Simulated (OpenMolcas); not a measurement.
# AlSi2H5O (SMILES [SiH3][Al]1[O][SiH2]1), step by step

Wanted: the energy (HF/ANO-RCC-MB), then the energy (CASSCF(2,2)/ANO-RCC-VDZP), then the energy along one coordinate (CASPT2(2,2)/ANO-RCC-VDZP), then an energy scan (SC-NEVPT2(2,2)/ANO-RCC-VDZP), then an energy scan (MC-PDFT[tPBE](2,2)/ANO-RCC-VDZP) of AlSi2H5O. 

Program for the calculation: OpenMolcas 26.06.

## Step 1: The system as given

The species is AlSi2H5O (9 atoms), meant as a singlet with charge 0. As SMILES, `[SiH3][Al]1[O][SiH2]1`. The coordinates come from a PBE0-D4/def2-TZVP relaxation.

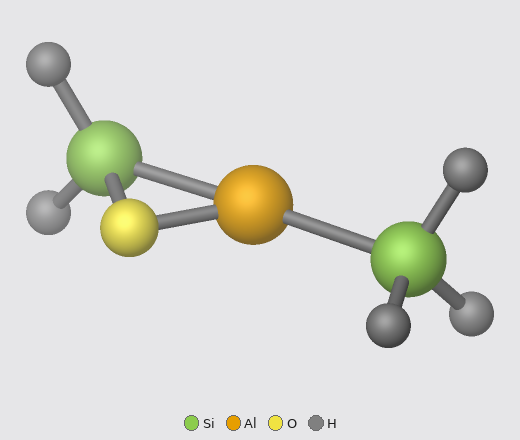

Viewed from a chosen angle; silicon green, aluminium amber, oxygen yellow, hydrogen grey.

## Step 2: The energy at HF/ANO-RCC-MB (DKH2) (run 1)

Contents of input.xyz:

```xyz
9

Si    -0.652900     1.717100    -1.334700
Al    -0.124900    -0.148900     0.162800
O      1.392700    -0.965300     0.434300
Si     0.478600    -1.877700     1.520900
H     -1.763800     1.326700    -2.244900
H     -1.100100     2.886400    -0.529300
H      0.526500     2.112800    -2.150200
H      0.403300    -3.327600     1.187000
H      0.929000    -1.770000     2.936900
```

Contents of step1.inp:

```
&GATEWAY
Coord=input.xyz
Basis=ANO-RCC-MB
Group=NoSym
&SEWARD
&SCF
PrOrbitals=0
&LOCALISATION
Occupied
Freeze
Pipek-Mezey
&LOCALISATION
FileOrb=$Project.LocOrb
Virtual
Pipek-Mezey
```

Launch:

```sh
$ export MOLCAS_MEM=1860
$ pymolcas step1.inp > step1.log
```

What it wrote, cut to the lines that bear on the results:

```text
--- Start Module: gateway ---
[...]
--- Stop Module: gateway /rc=_RC_ALL_IS_WELL_ ---
[...]
      Basis functions           37
[...]
       Convergence after  11 Iterations
[...]
::    Total SCF energy                               -899.0003285700
[...]
      Total spin, S                                     0.0000000000
[...]
      Total electronic charge=   54.000000
      Total            charge=   -0.000000
[...]
      Dipole Moment (debye):
      Origin of the operator (angstrom)=    0.1252   -0.2185    0.1514
                   X= -2.1708E+00               Y=  9.8276E-01               Z= -2.2656E-01           Total=  2.3937E+00
      Quadrupole Moment (debye*angstrom):
[...]
--- Start Module: localisation ---
[...]
--- Stop Module: localisation /rc=_RC_ALL_IS_WELL_ ---
--- Start Module: localisation ---
[...]
--- Stop Module: localisation /rc=_RC_ALL_IS_WELL_ ---
[...]
```

Wall time 6.3 s (1 thread of Intel Xeon Platinum 8259CL at 2.50GHz (Skylake/Cascade Lake), shared host); peak memory 0.38 GiB.

## Step 3: A single-point energy at CASSCF(2,2)/ANO-RCC-VDZP (DKH2, RICD fitting) (run 2)

input.xyz is that of step 2.

Contents of step2.input:

```
* AlH5OSi2 CASSCF
&GATEWAY
Coord=input.xyz
Basis=ANO-RCC-MB
Group=NoSym
&SEWARD
&RASSCF
FileOrb=$CurrDir/step1.LocOrb
Alter=2
1 18 27
1 28 34
Spin=1
Nactel=2 0 0
Inactive=26
Ras2=2
OrbListing=Nothing
>>> COPY $Project.RunFile RUNFIL1
>>> COPY $Project.RasOrb INPORB
&GATEWAY
Coord=input.xyz
Basis=ANO-RCC-VDZP
Group=NoSym
RICD
&SEWARD
>>> COPY $Project.RunFile RUNFIL2
&EXPBAS
&RASSCF
FileOrb=$Project.ExpOrb
Spin=1
Nactel=2 0 0
Inactive=26
Ras2=2
OrbListing=Nothing
OrbAppear=Compact
```

Launch:

```sh
$ export MOLCAS_MEM=1860
$ pymolcas step2.input > step2.log
```

What it wrote, cut to the lines that bear on the results:

```text
--- Start Module: gateway ---
[...]
      Basis functions           37
[...]
      Number of active orbitals                  2
[...]
      Spin quantum number                      0.0
[...]
      Active orbitals                            2
[...]
      Number of CSFs                             3
[...]
      Number of root(s) required                 1
[...]
      Convergence after  9 iterations
[...]
      printout of CI-coefficients larger than  0.05 for root  1
      energy=    -899.014642
      conf/sym  11     Coeff  Weight
             1  20   0.99347 0.98698
             3  02  -0.11410 0.01302
      Natural orbitals and occupation numbers for root  1
      sym 1:   1.973961   0.026039
      ************************************************************************************************************************
      *                                                    Final results                                                     *
[...]
::    RASSCF root number  1 Total energy:   -899.01464153
[...]
      Basis functions           93
[...]
      Convergence after 16 iterations
[...]
::    RASSCF root number  1 Total energy:   -899.33458628
[...]
      Total electronic charge=   54.000000
      Total            charge=   -0.000000
[...]
```

It took 18 s on 1 thread of Intel Xeon Platinum 8259CL at 2.50GHz (Skylake/Cascade Lake), shared host; peak memory 0.38 GiB.

## Step 4: An energy scan at CASPT2(2,2)/ANO-RCC-VDZP (DKH2, RICD fitting, ipea shift 0.25 Eh, pt2 variant SS) (run 3)

Contents of step3.input:

```
* AlH5OSi2 CASPT2
>>> COPY $CurrDir/step2.RasOrb $Project.RasOrb
>>> ForEach K in (1, 2, 3, 4, 5, 6, 7, 8, 9)

&GATEWAY
  Coord
  $CurrDir/point$K.xyz
  Basis
  ANO-RCC-VDZP
  Group
  NoSym
  RICD

&SEWARD

&RASSCF
  FileOrb
  $Project.RasOrb
  Spin
  1
  Nactel
  2 0 0
  Inactive
  26
  Ras2
  2
  OrbListing
  Nothing
  OrbAppear
  Compact

&CASPT2
  Imaginary
  0.2
  Frozen
  16
>>> EndDo
```

Launch:

```sh
$ export MOLCAS_MEM=1860
$ pymolcas step3.input > step3.log
```

What it wrote:

```text
--- Start Module: gateway ---

                                              &GATEWAY

                       available to each process: 1.9 GB of memory, 1 thread

++    Symmetry information:
      ---------------------

                    Character Table for C1

                             E
                    a        1  x, y, xy, Rz, z, xz, Ry, yz, Rx, I
--

++    Basis set information:
      ----------------------

      Basis set label: SI.ANO-RCC...4S3P1D.

      Electronic valence basis set:
      ------------------
      Associated Effective Charge  14.000000 au
      Associated Actual Charge     14.000000 au
      Nuclear Model: Point charge

      Shell  nPrim  nBasis  Cartesian Spherical Contaminant
         s      17       4        X
         p      12       3        X
         d       5       1                 X

      Basis set label: AL.ANO-RCC...4S3P1D.

      Electronic valence basis set:
      ------------------
      Associated Effective Charge  13.000000 au
      Associated Actual Charge     13.000000 au
      Nuclear Model: Point charge

      Shell  nPrim  nBasis  Cartesian Spherical Contaminant
         s      17       4        X
         p      12       3        X
         d       5       1                 X

      Basis set label: O.ANO-RCC...3S2P1D.

      Electronic valence basis set:
      ------------------
      Associated Effective Charge   8.000000 au
      Associated Actual Charge      8.000000 au
      Nuclear Model: Point charge

      Shell  nPrim  nBasis  Cartesian Spherical Contaminant
         s      14       3        X
         p       9       2        X
         d       4       1                 X

      Basis set label: SI.ANO-RCC...4S3P1D.

      Electronic valence basis set:
      ------------------
      Associated Effective Charge  14.000000 au
      Associated Actual Charge     14.000000 au
      Nuclear Model: Point charge

      Shell  nPrim  nBasis  Cartesian Spherical Contaminant
         s      17       4        X
         p      12       3        X
         d       5       1                 X

      Basis set label: H.ANO-RCC...2S1P.

      Electronic valence basis set:
      ------------------
      Associated Effective Charge   1.000000 au
      Associated Actual Charge      1.000000 au
      Nuclear Model: Point charge

      Shell  nPrim  nBasis  Cartesian Spherical Contaminant
         s       8       2        X
         p       4       1        X
--

++    Molecular structure info:
      -------------------------

                    ************************************************
                    **** Cartesian Coordinates / bohr, angstrom ****
                    ************************************************

     Center  Label                x              y              z                     x              y              z
        1      SI1             -1.444369       3.170851      -2.694742             -0.764327       1.677942      -1.425996
        2      AL2             -0.446593      -0.355378       0.135123             -0.236327      -0.188058       0.071504
        3      O3               2.421255      -1.898151       0.648184              1.281273      -1.004458       0.343004
[... 5 lines of this table left out ...]
        9      H9               1.544989      -3.418813       5.377412              0.817573      -1.809158       2.845604

                    ***************************************
                    *    InterNuclear Distances / bohr    *
                    ***************************************

               1 SI1           2 AL2           3 O3            4 SI4           5 H5            6 H6
    1 SI1      0.000000
    2 AL2      4.630117        0.000000
    3 O3       7.198123        3.296655        0.000000
    4 SI4      8.935294        4.308160        3.189526        0.000000
[... 4 lines of this table left out ...]
    9 H9      10.840646        6.390042        5.044389        2.815321       12.306503       11.620487

               7 H7            8 H8            9 H9
    7 H7       0.000000
    8 H8      12.063209        0.000000
    9 H9      12.117364        4.537164        0.000000

                    *******************************************
                    *    InterNuclear Distances / angstrom    *
                    *******************************************

               1 SI1           2 AL2           3 O3            4 SI4           5 H5            6 H6
    1 SI1      0.000000
    2 AL2      2.450152        0.000000
    3 O3       3.809083        1.744515        0.000000
    4 SI4      4.728354        2.279780        1.687825        0.000000
[... 4 lines of this table left out ...]
    9 H9       5.736623        3.381464        2.669376        1.489804        6.512321        6.149297

               7 H7            8 H8            9 H9
    7 H7       0.000000
    8 H8       6.383575        0.000000
    9 H9       6.412233        2.400964        0.000000

                    **************************************
                    *    Valence Bond Angles / degree    *
                    **************************************
                          Atom centers                 Phi
                      5 H5       1 SI1      6 H6       108.22
                      5 H5       1 SI1      7 H7       109.05
                      6 H6       1 SI1      7 H7       109.02
                      8 H8       4 SI4      9 H9       107.38
--

            Nuclear Potential Energy            235.70452570 au

--- Stop Module: gateway /rc=_RC_ALL_IS_WELL_ ---
--- Module gateway spent 2 seconds ---

--- Start Module: seward ---

[... 136 lines left out ...]
      Convergence after 12 iterations
[... 12 lines left out ...]
      conf/sym  11     Coeff  Weight
[... 14 lines left out ...]
      RASSCF energy for state  1                   -899.32333056
[... 42 lines left out ...]
      Dipole Moment (debye):
[... 116 lines left out ...]
      Imaginary shift                            0.20
[... 51 lines left out ...]
      Total energy:            -899.7611673445
[... 307 lines left out ...]
                                         RASSCF iterations: Energy and convergence statistics
[... 21 lines left out ...]
      energy=    -899.334583
[... 11 lines left out ...]
++    Final optimization conditions:
[... 17 lines left out ...]
      Von Neumann Entropy (Root   1) =  0.07861
[... 103 lines left out ...]
 ###    WARNING: User changed nr of frozen orbitals.                         ###
[... 89 lines left out ...]
      Reference energy:        -899.3345827702
[... 239 lines left out ...]
      Nuclear repulsion energy =  234.42985890
[... 89 lines left out ...]
      printout of CI-coefficients larger than  0.05 for root  1
[... 9 lines left out ...]
      *                                                    Final results                                                     *
[... 19 lines left out ...]
::    RASSCF root number  1 Total energy:   -899.33041322
[... 92 lines left out ...]
      Spin density orbitals for root   1 are written to the SPDORB.1 file
[... 98 lines left out ...]
  FINAL CASPT2 RESULT:
[... 27 lines left out ...]
::    CASPT2 Root  1     Total energy:   -899.76616295
[... 300 lines left out ...]
      Note: transformation to natural orbitals
[... 8 lines left out ...]
      Natural orbitals and occupation numbers for root  1
[... 20 lines left out ...]
      Final state energy(ies):
[... 94 lines left out ...]
      Natural orbitals for root   1 are written to the RASORB.1 file
[... 72 lines left out ...]
 Compute H0 matrices for state    1
[... 34 lines left out ...]
      Reference weight:           0.84738
[... 311 lines left out ...]
      Convergence after 11 iterations
[... 12 lines left out ...]
      conf/sym  11     Coeff  Weight
[... 14 lines left out ...]
      RASSCF energy for state  1                   -899.27960794
[... 42 lines left out ...]
      Dipole Moment (debye):
[... 116 lines left out ...]
      Imaginary shift                            0.20
[... 49 lines left out ...]
      Total energy:            -899.7125303065
[... 303 lines left out ...]
                                         RASSCF iterations: Energy and convergence statistics
[... 21 lines left out ...]
      energy=    -899.246028
[... 11 lines left out ...]
++    Final optimization conditions:
[... 17 lines left out ...]
      Von Neumann Entropy (Root   1) =  0.46962
[... 103 lines left out ...]
 ###    WARNING: User changed nr of frozen orbitals.                         ###
[... 87 lines left out ...]
      Reference energy:        -899.2460284051
[... 238 lines left out ...]
      Nuclear repulsion energy =  231.40681654
[... 89 lines left out ...]
      printout of CI-coefficients larger than  0.05 for root  1
[... 9 lines left out ...]
      *                                                    Final results                                                     *
[... 19 lines left out ...]
::    RASSCF root number  1 Total energy:   -899.22100306
[... 92 lines left out ...]
      Spin density orbitals for root   1 are written to the SPDORB.1 file
[... 96 lines left out ...]
  FINAL CASPT2 RESULT:
[... 27 lines left out ...]
::    CASPT2 Root  1     Total energy:   -899.65169333
[... 300 lines left out ...]
      Note: transformation to natural orbitals
[... 8 lines left out ...]
      Natural orbitals and occupation numbers for root  1
[... 20 lines left out ...]
      Final state energy(ies):
[... 94 lines left out ...]
      Natural orbitals for root   1 are written to the RASORB.1 file
[... 72 lines left out ...]
 Compute H0 matrices for state    1
[... 32 lines left out ...]
      Reference weight:           0.84673
[... 313 lines left out ...]
      Convergence after 13 iterations
[... 12 lines left out ...]
      conf/sym  11     Coeff  Weight
[... 14 lines left out ...]
      RASSCF energy for state  1                   -899.20395435
[... 42 lines left out ...]
      Dipole Moment (debye):
[... 43 lines left out ...]
      NBO located      0.999 non-bonded electrons on atom SI1
      NBO located      0.991 non-bonded electrons on atom AL2
      NBO located      1.002 non-bonded electrons on atom AL2
      NBO located      1.000 non-bonded electrons on atom AL2
      NBO located      0.998 non-bonded electrons on atom AL2
      NBO located      0.999 non-bonded electrons on atom AL2
      NBO located      0.999 non-bonded electrons on atom O3
      NBO located      0.982 non-bonded electrons on atom SI4
      NBO located      1.000 non-bonded electrons on atom SI4
      NBO located      0.999 non-bonded electrons on atom SI4
      NBO located      0.999 non-bonded electrons on atom SI4
      NBO located      0.999 non-bonded electrons on atom SI4
      The remaining   12.028 electrons are to be considered as diffuse
--

--

      Average orbitals are written to the RASORB file
      Natural orbitals for root   1 are written to the RASORB.1 file
      Spin density orbitals for root   1 are written to the SPDORB.1 file

--- Stop Module: rasscf /rc=_RC_ALL_IS_WELL_ ---
--- Module rasscf spent 5 seconds ---

--- Start Module: caspt2 ---

                                              &CASPT2

                       available to each process: 1.9 GB of memory, 1 thread

 ###############################################################################
 ###    WARNING: User changed nr of frozen orbitals.                         ###
 ###############################################################################

++    Wave function specifications:
      -----------------------------

      Number of closed shell electrons          20
      Number of electrons in active shells       2
      Max number of holes in RAS1 space          0
      Max number of electrons in RAS3 space      0
      Number of inactive orbitals               10
      Number of active orbitals                  2
      Number of secondary orbitals              65
      Spin quantum number                      0.0
      State symmetry                             1
      Number of CSFs                             3
      Number of CASSCF root(s) available         1
      CASPT2 state passed to geometry opt.       1
      A file JOBMIX will be created
      This is a CASSCF or RASSCF reference function
--

++    Orbital specifications:
      -----------------------

      Symmetry species                           1
                                                 a
      Frozen orbitals                           16
      Inactive orbitals                         10
      Active orbitals                            2
      Secondary orbitals                        65
      Deleted orbitals                           0
      Number of basis functions                 93
--

++    CASPT2 specifications:
      ----------------------

      Type of calculation                        SS-CASPT2
      Fock operator                              state-specific
      IPEA shift                                 0.25
      Real shift                                 0.00
      Imaginary shift                            0.20
      The input orbitals will be transformed to quasi-canonical
--

--------------------------------------------------------------------------------
 Estimated memory requirements:
  POLY3 :                   250070
  RHS:                      509666
  SIGMA :                   485950
  PRPCTL:                        0
 Available workspace:    232485612

++ CASPT2 computation for group   1

********************************************************************************
 Multi-State initialization phase begins for group   1
--------------------------------------------------------------------------------
********************************************************************************
 Compute H0 matrices for state    1
--------------------------------------------------------------------------------
--------------------------------------------------------------------------------
 H0 matrices have been computed.

********************************************************************************
  CASPT2 EQUATION SOLUTION
--------------------------------------------------------------------------------

  Total nr of CASPT2 parameters:
   Before reduction:      323600
   After  reduction:      314025

 Variance of |WF0>:       1.2953784688

 The contributions to the second order correlation energy in atomic units.
-----------------------------------------------------------------------------------------------------------------------------
  IT.      VJTU        VJTI        ATVX        AIVX        VJAI        BVAT        BJAT        BJAI        TOTAL       RNORM
-----------------------------------------------------------------------------------------------------------------------------
   1    -0.000000   -0.000013   -0.000000   -0.003723   -0.005144   -0.000068   -0.019539   -0.397089   -0.425576    0.001076
   2    -0.000000   -0.000013   -0.000000   -0.003767   -0.005147   -0.000068   -0.019550   -0.397100   -0.425644    0.000119
   3    -0.000000   -0.000013   -0.000000   -0.003767   -0.005147   -0.000068   -0.019549   -0.397098   -0.425642    0.000014
   4    -0.000000   -0.000013   -0.000000   -0.003767   -0.005147   -0.000068   -0.019549   -0.397098   -0.425642    0.000002
-----------------------------------------------------------------------------------------------------------------------------

  FINAL CASPT2 RESULT:

      Reference energy:        -899.2039543501
      E2 (Non-variational):      -0.4256415392
      Shift correction:          -0.0039211205
      E2 (Variational):          -0.4295626597
      Total energy:            -899.6335170098
      Residual norm:              0.0000002356
      Reference weight:           0.84691

      Contributions to the CASPT2 correlation energy
      Active & Virtual Only:         -0.0000677209
      One Inactive Excited:          -0.0233159298
      Two Inactive Excited:          -0.4022578884

++ Denominators, etc.
--------------------------------------------------------------------------------------------------------------
 Report on small energy denominators, large coefficients, and large energy contributions.
CASE  SYMM ACTIVE-MIX  NON-ACTIVE INDICES          DENOMINATOR     RHS VALUE       COEFFICIENT     CONTRIBUTION
VJTU     1  Mu1.0001  In1.026                       0.21103542      0.00000030      0.00097859      0.00000000
VJTU     1  Mu1.0002  In1.026                       0.25963357     -0.00000146      0.00176207     -0.00000000
BJAIP    1  Se1.029 In1.026 Se1.029 In1.026         0.74003413      0.02047086     -0.02576676     -0.00052747
BJAIP    1  Se1.030 In1.026 Se1.030 In1.026         0.74023077      0.02546654     -0.03212765     -0.00081818
--

   (Skipping property calculation,
    use PROP keyword to activate)
--

  Total CASPT2 energies:
::    CASPT2 Root  1     Total energy:   -899.63351701

  A NEW JOBIPH FILE NAMED 'JOBMIX' IS PREPARED.
********************************************************************************
--- Stop Module: caspt2 /rc=_RC_ALL_IS_WELL_ ---
--- Module caspt2 spent 1 second ---

>>> END FOREACH

.##################.
.# Happy landing! #.
.##################.

    Timing: Wall=112.07 User=103.77 System=7.07
```

It took 1.9 min on 1 thread of Intel Xeon Platinum 8259CL at 2.50GHz (Skylake/Cascade Lake), shared host; peak memory 0.086 GiB.

The scan, from its lowest point:

| H5–Si1 (Å) | energy (kJ/mol) |
| --- | --- |
| 1.339 | 26.6 |
| 1.488 | 0.0 |
| 1.637 | 13.5 |
| 1.860 | 67.4 |
| 2.158 | 154.3 |
| 2.530 | 245.9 |
| 2.977 | 314.1 |
| 3.572 | 350.7 |
| 4.465 | 361.8 |

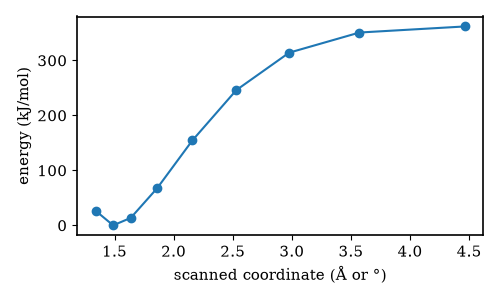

Energy along the scan.

(Continued in part 2 of 3.)
